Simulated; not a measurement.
C$_{48}$H$_{18}$S$_{16}$ (SMILES c1cc2sc(-c3cc4sc(-c5cc6sc(-c7cc8sc(-c9cc%10sc(-c%11cc%12sc(-c%13cc%14sc(-c%15cc%16sccc%16s%15)cc%14s%13)cc%12s%11)cc%10s9)cc8s7)cc6s5)cc4s3)cc2s1), 82 atoms.

Geometry: PBE-D4/def2-SVP.

Method: RKS PBE0-D4/def2-SVP.

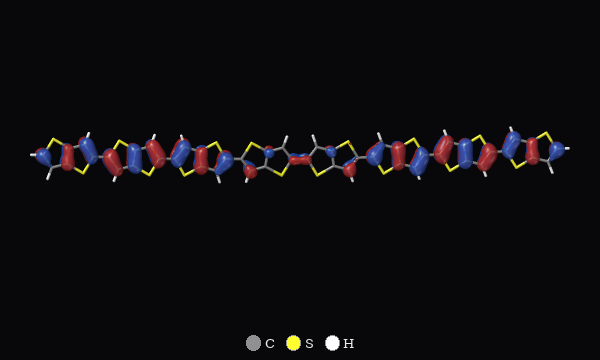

C$_{48}$H$_{18}$S$_{16}$ (SMILES c1cc2sc(-c3cc4sc(-c5cc6sc(-c7cc8sc(-c9cc%10sc(-c%11cc%12sc(-c%13cc%14sc(-c%15cc%16sccc%16s%15)cc%14s%13)cc%12s%11)cc%10s9)cc8s7)cc6s5)cc4s3)cc2s1). The HOMO−1 at ±0.05 Å⁻³ᐟ² (blue and red are the two phases), seen across its widest extent.

**Describe this orbital and give its energy.**

No atom holds more than about 5 % of it (Hirshfeld); by element the shares are C 90 % and S 10 %. Its energy is −5.38 eV.

Run time: a run of the PBE0-D4/def2-SVP single point behind this (82 atoms in its input) took 10 s on one NVIDIA H100 GPU, with 11 threads of AMD EPYC 7R13. The host was shared, so the time is rough. The program was a development build.
